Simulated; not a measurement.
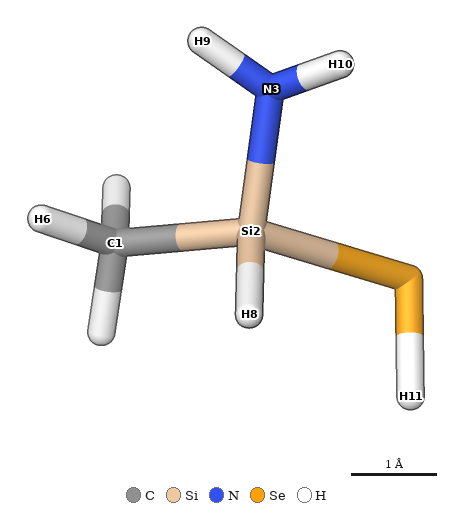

Starting structure of CH₇NSeSi. Style: stick. Shown at a tilt.

The start comes from PBE-D4/def2-SVP.

Computed with RKS PBE0-D4/def2-TZVP.

Input
```yaml
crystal:
  periodic: [false, false, false]
  atoms:
    - {symbol: C, position_ang: [-1.004394, 1.118953, -0.154182]}
    - {symbol: Si, position_ang: [0.048741, -0.404908, 0.176492]}
    - {symbol: N, position_ang: [1.657479, 0.143993, 0.547169]}
    - {symbol: Se, position_ang: [0.318148, -1.759554, -1.676577]}
    - {symbol: H, position_ang: [-0.561512, 1.731576, -0.964648]}
    - {symbol: H, position_ang: [-1.094745, 1.747425, 0.757113]}
    - {symbol: H, position_ang: [-2.025763, 0.819783, -0.463204]}
    - {symbol: H, position_ang: [-0.646875, -1.267480, 1.207542]}
    - {symbol: H, position_ang: [1.775444, 1.005972, 1.085502]}
    - {symbol: H, position_ang: [2.389483, -0.534145, 0.770660]}
    - {symbol: H, position_ang: [-0.790605, -2.658716, -1.265367]}
basis:
  gaussian: {orbitals: def2-TZVP}
hamiltonian: {xc: pbe0, dispersion: d4}
relax: {f_tol: 0.005, max_steps: 150}
```

Command:
```bash
dft run in.yaml --threads 4 --pin off --events-out ev --progress --plain --max-ram 10444MiB
```

Question: Where does the relaxation end?

Answer: Over 8 accepted moves (9 points after the start) the energy falls by 4.85 kJ/mol. The largest force component goes from 0.56 to 0.0016 eV/Å. The line search rejected the trial step at point 7 of the run, counted from 0. The largest move after the best rigid fit is that of N3, 0.055 Å. Largest moves by element: N 0.055 Å, H 0.035 Å, Se 0.027 Å, C 0.014 Å, Si 0.008 Å. Among the contacts that change: Si2–N3 1.740 → 1.711 Å, Si2–Se4 2.311 → 2.289 Å, Si2–H8 1.514 → 1.492 Å, C1–Si2 1.882 → 1.861 Å. Bond angles that change, for instance: Si2–N3–H9 119.0° → 121.0°. The run took 32 s on 4 threads of Arm Neoverse V2, on a shared host.

Final geometry:

```xyz
11

C    -0.9945    1.1099   -0.1521
Si    0.0430   -0.3991    0.1767
N     1.6191    0.1269    0.5834
Se    0.3200   -1.7408   -1.6572
H    -0.5635    1.7083   -0.9575
H    -1.0717    1.7328    0.7443
H    -2.0046    0.8174   -0.4463
H    -0.6433   -1.2566    1.1863
H     1.7683    1.0054    1.0512
H     2.3663   -0.5258    0.7508
H    -0.7738   -2.6354   -1.2591
```

After the run, drawn alike:

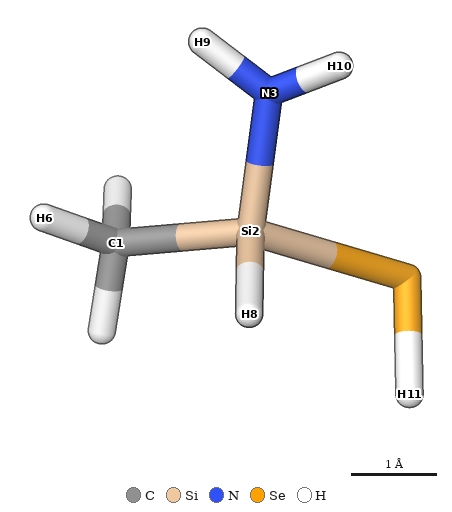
